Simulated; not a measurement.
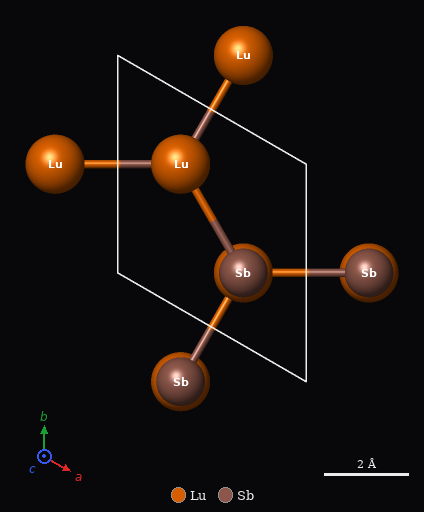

A crystal of LuSb (built on the h-MgO (five-fold) type), before the relaxation. A ball-and-stick model of the cell of the calculation, seen along the c axis.

Computed with an electronic-structure code, DFT, r2SCAN, plane waves, PAW.

Input file:
```yaml
crystal:
  lattice:
    - [5.1881405411, 0.0, 0.0]
    - [-2.5940702705, 4.493061507, 0.0]
    - [0.0, 0.0, 6.0375194761]
  atoms:
    - { symbol: Lu, position: [0.3333333333, 0.6666666667, 0.25] }
    - { symbol: Lu, position: [0.6666666667, 0.3333333333, 0.75] }
    - { symbol: Sb, position: [0.6666666667, 0.3333333333, 0.25] }
    - { symbol: Sb, position: [0.3333333333, 0.6666666667, 0.75] }
kpoints:
  mp_grid: { grid: [6, 6, 4] }
hamiltonian:
  xc: r2scan
scf:
  occupations: { method: fermi_dirac, width: 0.02 }
relax:
  f_tol: 0.005
  cell: {}
```

Q: Where does the relaxation end?

A: The energy falls by 1.3 meV per atom in 2 accepted moves (3 points after the start). All forces vanish by symmetry, so only the cell relaxes. Pressure: −0.75 GPa at the start and −0.01 GPa at the end. At 1 point the geometry stayed and the basis and grid were re-selected for the new cell (energy shift of 0.1 meV per atom at most each time). The atoms keep their places relative to the cell (all moves are under 0.005 Å). The drawn cell changes as follows: a = b 5.188 → 5.159 Å (−0.6 %), c 6.038 → 6.016 Å (−0.4 %); the volume changes by −1.5 %. Near-neighbour distances that change, for instance: Lu1–Sb3 2.995 → 2.979 Å, Lu1–Sb4 3.019 → 3.008 Å. The space group stays P6_3/mmc (No. 194).

Final geometry:

```
CELL_PARAMETERS angstrom
5.15904 0.00000 0.00000
-2.57952 4.46786 0.00000
0.00000 0.00000 6.01602
ATOMIC_POSITIONS crystal
Lu 0.33333 0.66667 0.25000
Lu 0.66667 0.33333 0.75000
Sb 0.66667 0.33333 0.25000
Sb 0.33333 0.66667 0.75000
```

The r2SCAN relaxation behind this (4 atoms in its input) took 40 s on 2 threads (processor not recorded). The program was a development build.
